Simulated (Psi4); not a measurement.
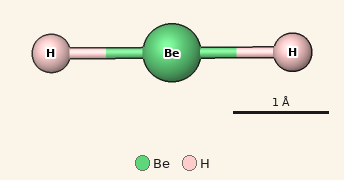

Figure 1. The structure (ball-and-stick view, seen on its broad side). Sticks mark near contacts. Bond lengths as drawn: Be–H 1.28 Å.

# BeH2: excited-state calculation

System: BeH2 (beryllium dihydride), SMILES [BeH2].
Method: TDA (BHLYP)/6-311+G**, RKS (Psi4 1.11).

The geometry comes from this level: GFN2-xTB.

## Input (job.py)
```python
import psi4

psi4.set_memory('1600 MB')
psi4.set_num_threads(1)
psi4.set_output_file('run.log', False)

geom = psi4.geometry("""
0 1
Be     0.000610    -0.000320     0.000290
H      0.710620     0.942160     0.493580
H     -0.711220    -0.941840    -0.493870
symmetry c1
""")

psi4.set_options({
    'basis': '6-311+G**',
    'reference': 'rks',
    'puream': True,
    'scf_type': 'pk',
    'dft_radial_points': 99,
    'dft_spherical_points': 590,
    'save_jk': True,
})

from psi4.driver.procrouting.response.scf_response import tdscf_excitations
result, w = psi4.energy('bhhlyp', return_wfn=True)
states = tdscf_excitations(w, states=1, tda=True)
for k, s in enumerate(states, 1):
    print(f"root {k}: {s['EXCITATION ENERGY'] * 27.211386:.4f} eV  f = {s['OSCILLATOR STRENGTH (LEN)']:.4f}  {s['SYMMETRY']}")
print(f'total energy {result:.8f} hartree = {result * 27.211386:.5f} eV')
```

Launch command:
```bash
python job.py
```

## The program's output
```
h
    h
    h

    -----------------------------------------------------------------------

    Memory:     1.5 GiB
    Threads:    1
                ecpint, einsums, f̶o̶r̶t̶e̶, gauxc, gcp, g̶d̶m̶a̶, geometric, g̶p̶u̶_̶d̶f̶c̶c̶,
                i̶n̶t̶e̶g̶r̶a̶t̶o̶r̶x̶x̶, i̶p̶i̶, libefp, m̶d̶i̶, m̶p̶2̶d̶, m̶r̶c̶c̶, ooo,
                o̶p̶e̶n̶f̶e̶r̶m̶i̶o̶n̶p̶s̶i̶4̶, pcmsolver, p̶s̶i̶4̶f̶o̶c̶k̶c̶i̶, p̶s̶i̶x̶a̶s̶,
                p̶y̶e̶i̶n̶s̶u̶m̶s̶, r̶e̶s̶p̶, s̶i̶m̶i̶n̶t̶, s̶n̶s̶m̶p̶2̶,
                v̶2̶r̶d̶m̶_̶c̶a̶s̶s̶c̶f̶

   => Loading Basis Set <=

    Name: 6-311+G**
    Role: ORBITAL
    Keyword: BASIS

         ---------------------------------------------------------
                                   SCF
                              RKS Reference
                        1 Threads,   1525 MiB Core
         ---------------------------------------------------------

  ==> Geometry <==

    Molecular point group: c1
    Full point group: Cs

    Geometry (in Angstrom), charge = 0, multiplicity = 1:

       Center              X                  Y                   Z               Mass
    ------------   -----------------  -----------------  -----------------  -----------------
         BE           0.000184134072    -0.000088196287    -0.000000000000     9.012183065000
         H            0.859286250942     0.947361711301     0.000000000000     1.007825032230
         H           -0.860932816480    -0.946573041581    -0.000000000000     1.007825032230

  Running in c1 symmetry.

  Rotational constants: A = 8936081.23644  B =      5.11041  C =      5.11041 [cm^-1]
  Rotational constants: A = 267896975875.92191  B = 153206.28346  C = 153206.19585 [MHz]
  Nuclear repulsion =    3.516067546292431

  Charge       = 0
  Multiplicity = 1
  Electrons    = 6
  Nalpha       = 3
  Nbeta        = 3

  ==> Algorithm <==

  SCF Algorithm Type is PK.
  DIIS enabled.
  MOM disabled.
  Fractional occupation disabled.
  Guess Type is SAD.
  Energy threshold   = 1.00e-06
  Density threshold  = 1.00e-06
  Integral threshold = 1.00e-12

  ==> Primary Basis <==

  Basis Set: 6-311+G**
    Blend: 6-311+G**
    Number of shells: 18
    Number of basis functions: 34
    Number of Cartesian functions: 35
    Spherical Harmonics?: true
    Max angular momentum: 2

  ==> DFT Potential <==

   => LibXC <=

    Version 7.1.2

   => Composite Functional: BHANDHLYP <=

    BHandHLYP Hyb-GGA Exchange-Correlation Functional

    Defined through Gaussian implementation.

    Deriv               =              1
    GGA                 =           TRUE
    Meta                =          FALSE

    Exchange Hybrid     =           TRUE
    MP2 Hybrid          =          FALSE

   => Exchange Functionals <=

    0.5000         Becke 88

   => Exact (HF) Exchange <=

    0.5000               HF

   => Correlation Functionals <=

    1.0000   Lee, Yang & Parr

   => LibXC Density Thresholds  <==

    XC_HYB_GGA_XC_BHANDHLYP:  1.00E-15

   => Molecular Quadrature <=

    Radial Scheme          =       TREUTLER
    Pruning Scheme         =           NONE
    Nuclear Scheme         =       TREUTLER

    Blocking Scheme        =         OCTREE
    BS radius alpha        =              1
    Pruning alpha          =              1
    Radial Points          =             99
    Spherical Points       =            590
    Total Points           =         171076
    Total Blocks           =           1333
    Max Points             =            256
    Max Functions          =             34
    Weights Tolerance      =       1.00E-15

  ==> Integral Setup <==

  Using in-core PK algorithm.
   Calculation information:
      Number of atoms:                   3
      Number of AO shells:              18
      Number of primitives:             31
      Number of atomic orbitals:        35
      Number of basis functions:        34

      Integral cutoff                 1.00e-12
      Number of threads:                 1

  Performing in-core PK
  Using 354620 doubles for integral storage.
  We computed 14706 shell quartets total.
  Whereas there are 14706 unique shell quartets.

  ==> DiskJK: Disk-Based J/K Matrices <==

    J tasked:                  Yes
    K tasked:                  Yes
    wK tasked:                  No
    Memory [MiB]:              976
    Schwarz Cutoff:          1E-12

  Cached 100.0% of DFT collocation blocks in 0.164 [GiB].

  Minimum eigenvalue in the overlap matrix is 7.6100079452E-03.
  Reciprocal condition number of the overlap matrix is 1.6477873132E-03.
    Using symmetric orthogonalization.

  ==> Pre-Iterations <==

  SCF Guess: Superposition of Atomic Densities via on-the-fly atomic UHF (no occupation information).

   -------------------------
    Irrep   Nso     Nmo
   -------------------------
     A         34      34
   -------------------------
    Total      34      34
   -------------------------

  ==> Iterations <==

                        Total Energy        Delta E     RMS |[F,P]|

   @RKS iter SAD:   -15.38007140337062   -1.53801e+01   0.00000e+00
   @RKS iter   1:   -15.89153905175820   -5.11468e-01   3.72025e-03 DIIS/ADIIS
   @RKS iter   2:   -15.90452898753054   -1.29899e-02   3.33867e-04 DIIS/ADIIS
   @RKS iter   3:   -15.90462205423131   -9.30667e-05   1.09414e-05 DIIS
   @RKS iter   4:   -15.90462223994229   -1.85711e-07   1.22029e-06 DIIS
   @RKS iter   5:   -15.90462224159744   -1.65515e-09   1.49853e-07 DIIS
  Energy and wave function converged.

  ==> Post-Iterations <==

   Electrons on quadrature grid:
      Ntotal   =    6.0000000170 ; deviation = 1.702e-08

    Orbital Energies [Eh]
    ---------------------

    Doubly Occupied:

       1A     -4.275467     2A     -0.413910     3A     -0.378700

    Virtual:

       4A     -0.006837     5A     -0.006837     6A      0.024472
       7A      0.035925     8A      0.061501     9A      0.061501
      10A      0.113490    11A      0.184082    12A      0.268994
      13A      0.276529    14A      0.276529    15A      0.356804
      16A      0.457258    17A      0.544464    18A      0.544466
      19A      0.598551    20A      0.598551    21A      0.712396
      22A      1.009391    23A      1.065704    24A      1.065704
      25A      1.104562    26A      1.567856    27A      1.567858
      28A      1.944084    29A      1.944084    30A      2.270033
      31A      2.337799    32A      2.907862    33A      3.007024
      34A      8.359194

    Final Occupation by Irrep:
              A
    DOCC [     3 ]
    NA   [     3 ]
    NB   [     3 ]

  @RKS Final Energy:   -15.90462224159744

   => Energetics <=

    Nuclear Repulsion Energy =              3.5160675462924313
    One-Electron Energy =                 -27.3596993606914296
    Two-Electron Energy =                   9.8094828670038066
    DFT Exchange-Correlation Energy =      -1.8704732942022495
    Empirical Dispersion Energy =           0.0000000000000000
    VV10 Nonlocal Energy =                  0.0000000000000000
    Total Energy =                        -15.9046222415974388

Computation Completed

Properties will be evaluated at   0.000000,   0.000000,   0.000000 [a0]

Properties computed using the SCF density matrix

 Multipole Moments:

 ------------------------------------------------------------------------------------
     Multipole            Electronic (a.u.)      Nuclear  (a.u.)        Total (a.u.)
 ------------------------------------------------------------------------------------

 L = 1.  Multiply by 2.5417464519 to convert [e a0] to [Debye]
 Dipole X            :          0.0031705           -0.0017197            0.0014507
 Dipole Y            :         -0.0016180            0.0008237           -0.0007943
 Dipole Z            :          0.0000000            0.0000000            0.0000000
 Magnitude           :                                                    0.0016540

 ------------------------------------------------------------------------------------

	total time  =          2 seconds =       0.03 minutes

******************************************************************************************
**********                               WARNING                                **********
**********       The names of excited state variables changed between 1.5       **********
**********     and 1.6. For a quick solution, remove the symmetry specifier     **********
**********   from the variable name. For full details, see 'Notes on Psivars'   **********
**********                        in the documentation.                         **********
******************************************************************************************

         ---------------------------------------------------------
                         TDSCF excitation energies
         ---------------------------------------------------------

  ==> Options <==

     Residual threshold  : 1.0000e-04
     Initial guess       : denominators
     Reference           : RHF
     Solver type         : TDA (Davidson)

  ==> Requested Excitations <==

      1 singlet states with A symmetry

  ==> Seeking the lowest 1 singlet states with A symmetry

                         Generalized Davidson Solver

  ==> Options <==

    Max number of iterations        = 60
    Eigenvector tolerance           = 1.0000e-04
    Max number of expansion vectors = 200

  => Iterations <=
                           Max[D[value]]     Max[|R|]   # vectors
  DavidsonSolver iter   1:   2.61909e-01  4.18969e-02      4
  DavidsonSolver iter   2:   1.31160e-02  6.81322e-03      5
  DavidsonSolver iter   3:   9.74939e-05  8.12198e-04      6
  DavidsonSolver iter   4:   5.49179e-07  2.25042e-05      7      Converged

******************************************************************************************
**********                               WARNING                                **********
**********  Length-gauge rotatory strengths are **NOT** gauge-origin invariant  **********
******************************************************************************************

                                    Excitation Energy         Total Energy        Oscillator Strength             Rotatory Strength
     #   Sym: GS->ES (Trans)        au              eV              au          au (length)    au (velocity)    au (length)    au (velocity)
    ---- -------------------- --------------- --------------- --------------- --------------- --------------- --------------- ---------------
     1        A->A (1 A)       0.24869         6.76733        -15.65593        0.0000          0.0000         -0.0000         -0.0000

Contributing excitations
Only contributions with abs(coeff) > 1.00e-01 will be printed:

Excited State    1 (1 A):   0.24869 au   183.21 nm f = 0.0000
  Sums of squares: Xssq =  1.000000e+00
      3a  ->   4a     0.944369 (89.183%)
      3a  ->   8a     0.313148 ( 9.806%)

******************************************************************************************
**********                               WARNING                                **********
**********       The names of excited state variables changed between 1.5       **********
**********     and 1.6. For a quick solution, remove the symmetry specifier     **********
**********   from the variable name. For full details, see 'Notes on Psivars'   **********
**********                        in the documentation.                         **********
******************************************************************************************
```

## Standard output
```
root 1: 6.7673 eV  f = 0.0000  A
total energy -15.90462224 hartree = -432.78682 eV
```

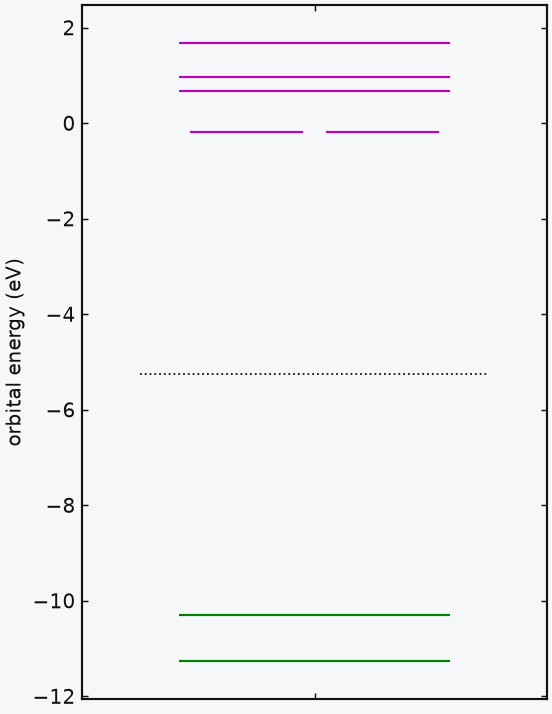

Figure 2. Orbital energies near the frontier; the dotted line parts filled from empty levels, and levels within 0.02 eV of each other stand side by side. Highest filled −10.30 eV, lowest empty −0.19 eV, 10.11 eV apart.

## Results in brief

```tsv
quantity	value
outcome	converged
total energy	−15.904622 hartree
basis functions	34
HOMO	−10.30 eV
LUMO	−0.19 eV
dipole moment	0.00 D
lowest excitation	6.77 eV
hardware	1 thread of Intel Xeon @ 2.90GHz (Ice Lake), 16 GiB of memory available, shared host
wall time	4.2 s
peak memory	0.39 GiB
```
